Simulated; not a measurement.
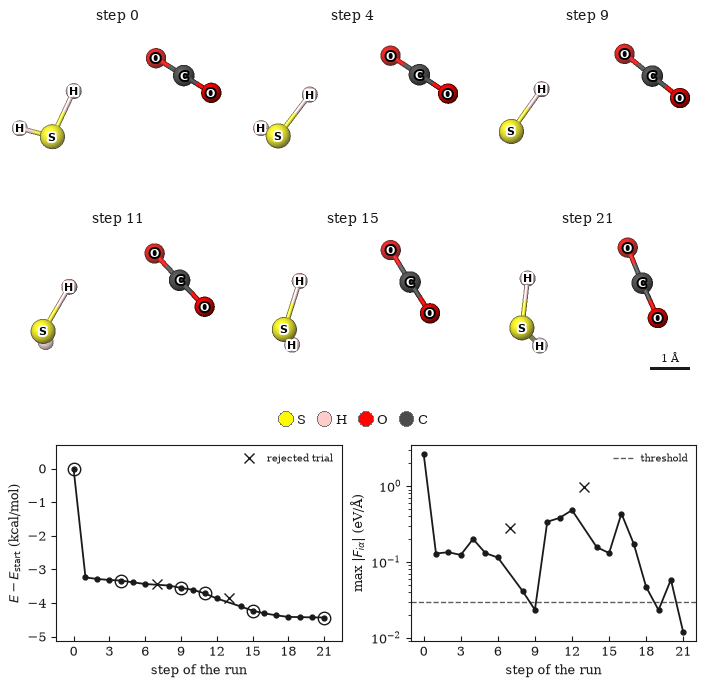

Frames of a relaxation of CH2O2S (coarse preliminary run), marked on the history of the run. Style: ball-and-stick. Shown at a tilt.

Computed with RKS PBE-D4/def2-SVP.

The input:
```yaml
crystal:
  periodic: [false, false, false]
  atoms:
    - {symbol: S, position_ang: [0.619100, -0.034700, -1.922500]}
    - {symbol: H, position_ang: [-0.096600, 0.170000, -3.019500]}
    - {symbol: H, position_ang: [-0.466100, -0.178400, -1.174000]}
    - {symbol: O, position_ang: [-0.811700, 0.015100, 1.213700]}
    - {symbol: C, position_ang: [-0.018200, 0.014600, 2.040000]}
    - {symbol: O, position_ang: [0.773500, 0.013400, 2.862300]}
basis:
  gaussian: {orbitals: def2-SVP}
hamiltonian: {xc: pbe, dispersion: d4}
relax: {f_tol: 0.03, max_steps: 250}
```

Run as
```bash
dft run in.yaml --threads 4 --pin off --events-out ev --progress --plain --max-ram 9574MiB
```

Describe the path.

The largest move after the best rigid fit is that of H2, 1.38 Å. By element the largest moves are H 1.38 Å, O 0.94 Å, S 0.51 Å, C 0.41 Å. Among the contacts that change: S1–H2 1.326 → 1.362 Å, C5–O6 1.141 → 1.173 Å, O4–C5 1.146 → 1.176 Å. Over 19 accepted moves (21 points after the start) the energy falls by 4.43 kcal/mol. The largest force component goes from 2.7 to 0.012 eV/Å. The line search rejected the trial steps at points 7, 13 of the run, counted from 0. The forces were under the threshold at step 9 (counted from 0), but the run went on from there. The run took 11 s on 4 threads of Intel Xeon Platinum 8488C, on a shared host. From step 0 to 4: S1 moves most (0.26 Å), energy −3.33 kcal/mol. From step 4 to 9: H2 moves most (0.32 Å), energy −0.22 kcal/mol. From step 9 to 11: H2 moves most (0.26 Å), energy −0.16 kcal/mol. From step 11 to 15: H and O atoms move most (0.33 Å), energy −0.51 kcal/mol. From step 15 to 21: H2 moves most (0.35 Å), energy −0.20 kcal/mol.

Limits of the set-up: the start holds two separate molecules, 2.4 Å apart at their closest, whose relative position is a soft coordinate.
